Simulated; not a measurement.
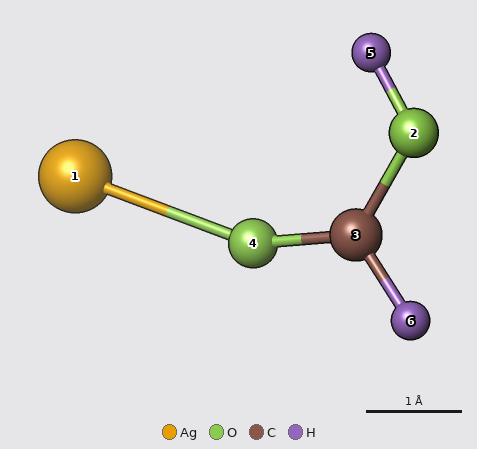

CH₂AgO₂ (charge +1) (coarse preliminary run), before the relaxation. Style: ball-and-stick. Shown at a tilt.

These are results of RKS PBE-D4/def2-SVP, not measurements.

Input
```yaml
crystal:
  periodic: [false, false, false]
  atoms:
    - {symbol: Ag, position_ang: [0.124800, 0.079700, -2.802200]}
    - {symbol: O, position_ang: [0.470900, 0.451500, 1.183200]}
    - {symbol: C, position_ang: [-0.323700, -0.284500, 0.505400]}
    - {symbol: O, position_ang: [-0.381500, -0.373900, -0.713100]}
    - {symbol: H, position_ang: [1.095400, 1.012000, 0.677700]}
    - {symbol: H, position_ang: [-0.986000, -0.884800, 1.149100]}
basis:
  gaussian: {orbitals: def2-SVP}
total_charge: 1
hamiltonian: {xc: pbe, dispersion: d4}
relax: {f_tol: 0.03, max_steps: 250}
```

Run as
```bash
dft run in.yaml --threads 4 --pin off --events-out ev --progress --plain --max-ram 9574MiB
```

### Predict the outcome.

After 7 accepted moves (8 points after the start) the energy has fallen by 0.058 eV. Largest force component: 1.5 eV/Å at the start, 0.029 eV/Å at the end. The line search rejected the trial step at point 2 of the run, counted from 0. Ag1 moves most after the best rigid fit: 0.16 Å. By element the largest moves are Ag 0.16 Å, H 0.14 Å, O 0.09 Å, C 0.02 Å. Some distances before and after: Ag1–O4 2.197 → 2.161 Å, O2–C3 1.278 → 1.307 Å, C3–O4 1.223 → 1.239 Å, C3–H6 1.102 → 1.114 Å. Bond angles that change, for instance: Ag1–O4–C3 157.1° → 148.0°, C3–O2–H5 116.9° → 112.2°. The run took 4.1 s on 4 threads of AMD EPYC 9R45 96-Core (shared host).

History of the run:

```csv
step,"E − E(0), eV","largest force component, eV/Å",note
0,0.0000,1.5043,
1,-0.0398,0.6763,
2,-0.0390,0.5269,rejected
3,-0.0515,0.1847,
4,-0.0533,0.1333,
5,-0.0547,0.0738,
6,-0.0568,0.0679,
7,-0.0573,0.0494,
8,-0.0576,0.0292,
```

The structure at the end:

```xyz
6

Ag    0.2129    0.1560   -2.6898
O     0.4950    0.4705    1.1552
C    -0.3367   -0.3035    0.5084
O    -0.4539   -0.4266   -0.7185
H     1.0694    0.9904    0.5458
H    -0.9868   -0.8868    1.1991
```

The end point in the same view:

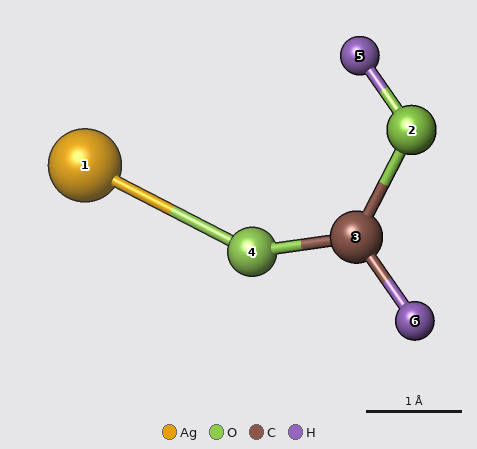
